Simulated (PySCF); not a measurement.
**Single-point calculation, with input and output: BH2F2 (charge −1)**

System: BH2F2, charge −1, SMILES F[BH2-]F.
Method: CCSDT(Q)/STO-3G, RHF (PySCF 2.14.0).

The geometry comes from this level: GFN2-xTB.

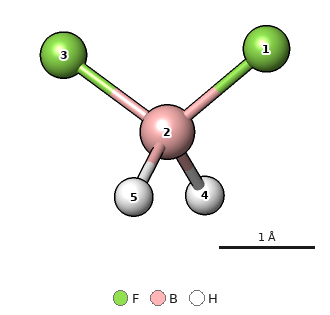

Fig. 1: The structure (ball-and-stick view, seen at a tilt; atoms are numbered from 1 in the order of the input). Bond lengths as drawn: B–F 1.42 to 1.43 Å and B–H 1.22 to 1.23 Å.

### Key numbers

```json
{"quantity": "outcome", "value": "converged"}
{"quantity": "total energy", "value": "−221.642578 hartree"}
{"quantity": "SCF energy", "value": "−221.558609 hartree"}
{"quantity": "correlation energy", "value": "−0.083968 hartree"}
{"quantity": "basis functions", "value": "17"}
{"quantity": "T1 diagnostic", "value": "0.007"}
{"quantity": "HOMO of the SCF reference", "value": "−0.62 eV"}
{"quantity": "LUMO of the SCF reference", "value": "26.74 eV"}
{"quantity": "hardware", "value": "1 thread of Arm Neoverse V2, 24 GiB of memory available, shared host"}
{"quantity": "wall time", "value": "2.7 s"}
{"quantity": "peak memory", "value": "0.12 GiB"}
```

Also noted for this run: dipole of an ion depends on the origin.

### Input file (calc.py)
```python
from pyscf import gto, cc

mol = gto.M(
    atom=[
    ('F', (-1.176970, 0.624500, 0.383180)),
    ('B', (0.033530, 0.014270, -0.056090)),
    ('F', (0.407580, -0.947330, 0.926670)),
    ('H', (-0.171950, -0.560090, -1.118950)),
    ('H', (0.907810, 0.868650, -0.134810)),
],
    spin=0,
    charge=-1,
    verbose=4,
    max_memory=1860,
    basis='sto-3g',
)

mf = mol.RHF()
mf.conv_tol = 1e-10
mf.kernel()
if not mf.converged:
    mf = mf.newton().run(mf.mo_coeff, mf.mo_occ)

mycc = cc.CCSDT(mf, frozen=3)
mycc.kernel()
e_bracket, e_q = mycc.ccsdt_q()
e_tot = mycc.e_tot + e_q
print('Final energy', e_tot)
```

Command:
```bash
OMP_NUM_THREADS=1 python calc.py
```

### Log
```
PySCF version 2.14.0

[INPUT] num. atoms = 5
[INPUT] num. electrons = 26
[INPUT] charge = -1
[INPUT] spin (= nelec alpha-beta = 2S) = 0
[INPUT] symmetry False subgroup None
[INPUT] Mole.unit = angstrom
[INPUT] Symbol           X                Y                Z      unit          X                Y                Z       unit  Magmom
[INPUT]  1 F     -1.176970000000   0.624500000000   0.383180000000 AA   -2.224150956829   1.180133964791   0.724105256411 Bohr   0.0
[INPUT]  2 B      0.033530000000   0.014270000000  -0.056090000000 AA    0.063362516957   0.026966391798  -0.105994738327 Bohr   0.0
[INPUT]  3 F      0.407580000000  -0.947330000000   0.926670000000 AA    0.770214573850  -1.790194249584   1.751152507851 Bohr   0.0
[INPUT]  4 H     -0.171950000000  -0.560090000000  -1.118950000000 AA   -0.324938407119  -1.058416705108  -2.114509047082 Bohr   0.0
[INPUT]  5 H      0.907810000000   0.868650000000  -0.134810000000 AA    1.715512273141   1.641510598103  -0.254753978853 Bohr   0.0

nuclear repulsion = 65.4733471209166
number of shells = 11
number of NR pGTOs = 51
number of NR cGTOs = 17
basis = sto-3g
ecp = {}

******** <class 'pyscf.scf.hf.RHF'> ********
method = RHF
initial guess = minao
damping factor = 0
level_shift factor = 0
DIIS = <class 'pyscf.scf.diis.CDIIS'>
diis_start_cycle = 1
diis_space = 8
diis_damp = 0
SCF conv_tol = 1e-10
SCF conv_tol_grad = None
SCF max_cycles = 50
direct_scf = True
direct_scf_tol = 1e-13
Set gradient conv threshold to 1e-05
Initial guess from minao.
init E= -221.453842029098
  HOMO = -0.302777583711683  LUMO = 0.460681896668565  gap/eV = 20.77479
cycle= 1 E= -221.478089043745  delta_E= -0.0242  |g|= 0.421  |ddm|=  2.3
  HOMO = 0.0140167542009968  LUMO = 0.96066205199928  gap/eV = 25.75953
cycle= 2 E= -221.555538770975  delta_E= -0.0774  |g|= 0.0779  |ddm|= 0.698
  HOMO = -0.019444595278109  LUMO = 0.986649920264817  gap/eV = 27.37723
cycle= 3 E= -221.558299455172  delta_E= -0.00276  |g|= 0.0216  |ddm|= 0.125
  HOMO = -0.0229252696141244  LUMO = 0.981222810626722  gap/eV = 27.32426
cycle= 4 E= -221.558601005667  delta_E= -0.000302  |g|= 0.0035  |ddm|= 0.051
  HOMO = -0.0227011701884139  LUMO = 0.982680813185871  gap/eV = 27.35784
cycle= 5 E= -221.558609174208  delta_E= -8.17e-06  |g|= 0.000397  |ddm|= 0.00945
  HOMO = -0.0227748107516055  LUMO = 0.982630304933486  gap/eV = 27.35847
cycle= 6 E= -221.558609260922  delta_E= -8.67e-08  |g|= 1.83e-05  |ddm|= 0.00091
  HOMO = -0.0227745171311566  LUMO = 0.982614607800497  gap/eV = 27.35803
cycle= 7 E= -221.558609261084  delta_E= -1.62e-10  |g|= 3.3e-06  |ddm|= 3.34e-05
  HOMO = -0.022774462681493  LUMO = 0.982615651925731  gap/eV = 27.35806
cycle= 8 E= -221.558609261091  delta_E= -6.82e-12  |g|= 6.77e-07  |ddm|= 7.17e-06
  HOMO = -0.0227744246799295  LUMO = 0.982615569487092  gap/eV = 27.35806
Extra cycle  E= -221.558609261091  delta_E=    0  |g|= 2.83e-07  |ddm|= 1.23e-06
converged SCF energy = -221.558609261091

******** <class 'pyscf.cc.rccsdt.RCCSDT'> ********
RCCSDT nocc = 10, nmo = 14
Allocating only the i<=j<=k part of the T3 amplitude in memory
frozen orbitals 3
max_cycle = 50
conv_tol = 1e-07
conv_tol_normt = 1e-06
diis with the T3 amplitude
diis_space = 6
diis_start_cycle = 0
diis_start_energy_diff = 1e+09
einsum_backend: numpy
_make_eris_incore_RCCSDT
blksize  8    blksize_oovv  4    blksize_oooo  4    blksize_vvvv  1

WARN: A large `blksize` is being used, which may cause large memory consumption
      for storing contraction intermediates. If memory is sufficient, consider using
      `pyscf.cc.rccsdt_highm.RCCSDT` instead.

Approximate memory usage estimate
    T3 memory                 110 KB
    R3 memory                 110 KB
    Symmetrized T3 memory    55.0 KB
    ERIs memory               300 KB
    T1-ERIs memory            300 KB
    Intermediates memory      300 KB
    Block workspace           112 KB
    T3 einsum buffer          112 KB
Init t2, MP2 energy = -221.621099892903  E_corr(MP2) -0.062490631812
Init E_corr(RCCSDT) = -0.0624906318115886
cycle =  1  E_corr(RCCSDT) = -0.074399307538  dE = -1.190867572664e-02  norm(d tamps) = 4.69208605e-02
cycle =  2  E_corr(RCCSDT) = -0.081223801327  dE = -6.824493788578e-03  norm(d tamps) = 1.89086140e-02
cycle =  3  E_corr(RCCSDT) = -0.082378316493  dE = -1.154515165995e-03  norm(d tamps) = 7.85043669e-03
cycle =  4  E_corr(RCCSDT) = -0.083950181592  dE = -1.571865098707e-03  norm(d tamps) = 3.75137646e-03
cycle =  5  E_corr(RCCSDT) = -0.083972626550  dE = -2.244495864320e-05  norm(d tamps) = 4.89326049e-04
cycle =  6  E_corr(RCCSDT) = -0.083970668892  dE =  1.957658098947e-06  norm(d tamps) = 2.08949879e-04
cycle =  7  E_corr(RCCSDT) = -0.083969439126  dE =  1.229766314295e-06  norm(d tamps) = 4.62818841e-05
cycle =  8  E_corr(RCCSDT) = -0.083969215890  dE =  2.232361654142e-07  norm(d tamps) = 1.87030954e-05
cycle =  9  E_corr(RCCSDT) = -0.083969019308  dE =  1.965816624760e-07  norm(d tamps) = 7.92191696e-06
cycle = 10  E_corr(RCCSDT) = -0.083969115418  dE = -9.610998730203e-08  norm(d tamps) = 1.67207225e-06
cycle = 11  E_corr(RCCSDT) = -0.083969146785  dE = -3.136750008348e-08  norm(d tamps) = 6.51484220e-07
RCCSDT converged
E(RCCSDT) = -221.6425784078764   E_corr = -0.08396914678539825
E_corr(same-spin) = -0.00831923400277214
E_corr(oppo-spin) = -0.0756499127826261
_make_eris_incore_RCCSDT
[Q] correction =  2.031711824697e-04    (Q) correction =  8.246500132752e-07
Final energy -221.64257758322634
```

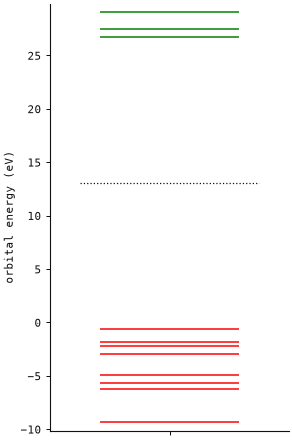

Fig. 2: Orbital energies near the frontier (SCF reference); the dotted line parts filled from empty levels, and levels within 0.02 eV of each other stand side by side. Highest filled −0.62 eV, lowest empty 26.74 eV, 27.36 eV apart.
